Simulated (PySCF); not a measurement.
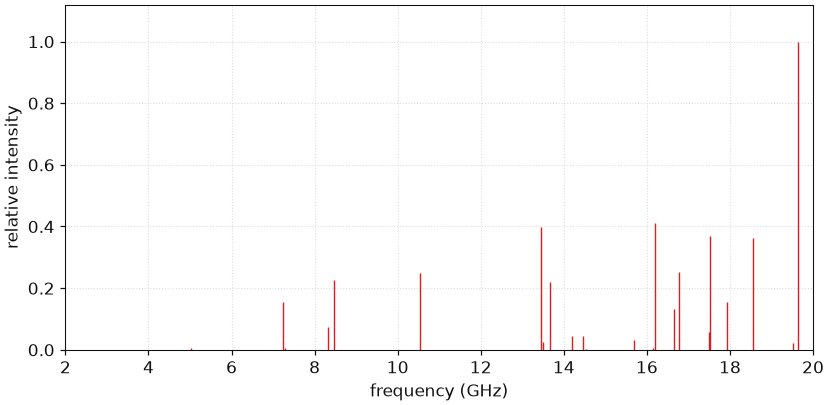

C₃H₆O₂ (methyl acetate), SMILES COC(C)=O. Simulated rotational absorption lines between 2 and 20 GHz at 2 K: rigid rotor with the equilibrium constants and dipole of one optimised conformer (PBE0-D3(BJ)/def2-SVP, PySCF 2.14.0), commonest isotopes; no centrifugal distortion, hyperfine structure, internal rotation or nuclear-spin weights; lines within 1 MHz of each other are summed.

What are the rotational constants, and what kind of rotor is it?

Answer. Rotational constants A, B, C = 10.34, 4.196, 3.102 GHz; Ray's κ = −0.70, an asymmetric top on the prolate side.

Assign the strongest lines, as J(Ka,Kc).

Answer.
```csv
GHz,upper,lower,type,relative intensity
19.64,"2(1,2)","1(0,1)",b,1.00
16.19,"3(0,3)","2(1,2)",b,0.41
13.44,"1(1,1)","0(0,0)",b,0.40
17.53,"3(2,1)","3(1,2)",b,0.37
18.56,"2(2,0)","2(1,1)",b,0.36
16.77,"4(2,2)","4(1,3)",b,0.25
```

Caveats: coarse grid, loose stop and no frequency check, small forces are noise and the end may be a saddle.

The PBE0-D3(BJ)/def2-SVP geometry optimisation behind this (11 atoms in its input) took 60 s on one thread of Intel Xeon at 2.5 GHz, with a peak memory of 0.42 GiB. The host was shared, so the time is rough.
